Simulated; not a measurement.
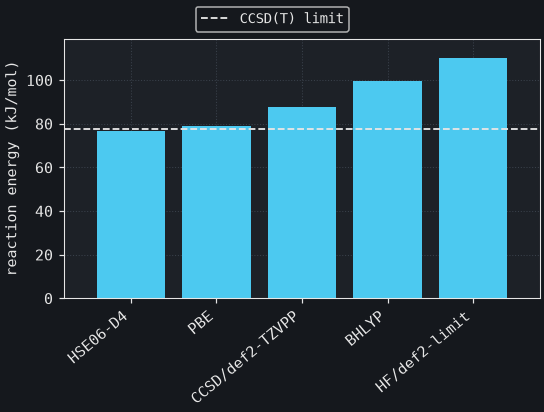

Electronic reaction energy of BN₂H₄F (NB(N)F) + H₂S (S) → BN₂H₅S (NB(N)S) + HF (F) (SMILES in brackets) at several levels (functionals in def2-TZVPP unless a basis is named), isolated molecules at PBE0-D4 triple-zeta geometries, minima by their frequencies, no zero-point or thermal terms. The line is frozen-core CCSD(T) at the basis limit (MP2 extrapolated from triple and quadruple zeta, plus CCSD(T) less MP2 in a smaller set). No dispersion term is added to PBE and BHLYP. The distance of CCSD/def2-TZVPP to the limit includes basis error. The limit lies 5.2 kJ/mol from CCSD(T)/def2-TZVPP, so the line itself is uncertain by a part of that.

What range do the values span, the line included?

Answer. From 76.8 kJ/mol (HSE06-D4) to 110.1 kJ/mol (HF/def2-limit).

What do zero-point energy and temperature add?

Answer. Zero-point change 2.9 kJ/mol; at 298.15 K and 1 bar the CCSD(T) limit plus thermal terms gives an enthalpy of reaction of 82.1 and a free energy of 82.5 kJ/mol (harmonic PBE0-D4 modes, ideal gas).
